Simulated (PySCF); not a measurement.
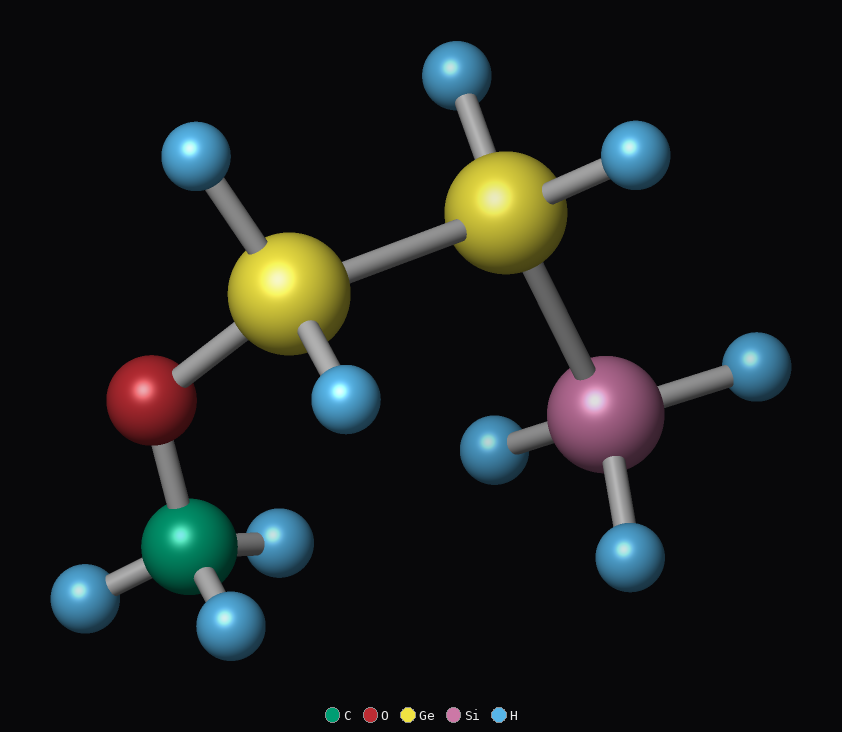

The geometry was computed by an optimisation with PBE0-D3(BJ)/def2-SVP. No frequency run is at hand to confirm it as a minimum. Properties computed with CAM-B3LYP/pcSseg-1, gas phase (PySCF 2.14.0).

What does the calculation give?

The species is CH10Ge2OSi (`C[O][GeH2][GeH2][SiH3]`).
- dipole moment: 1.20 D
- HOMO energy (Kohn–Sham orbital): −8.66 eV
- LUMO energy (Kohn–Sham orbital): 0.67 eV
- HOMO–LUMO gap: 9.33 eV

Cost: the CAM-B3LYP/pcSseg-1 NMR shielding run behind this (15 atoms in its input) took 35 s of wall time on one thread (processor not recorded).
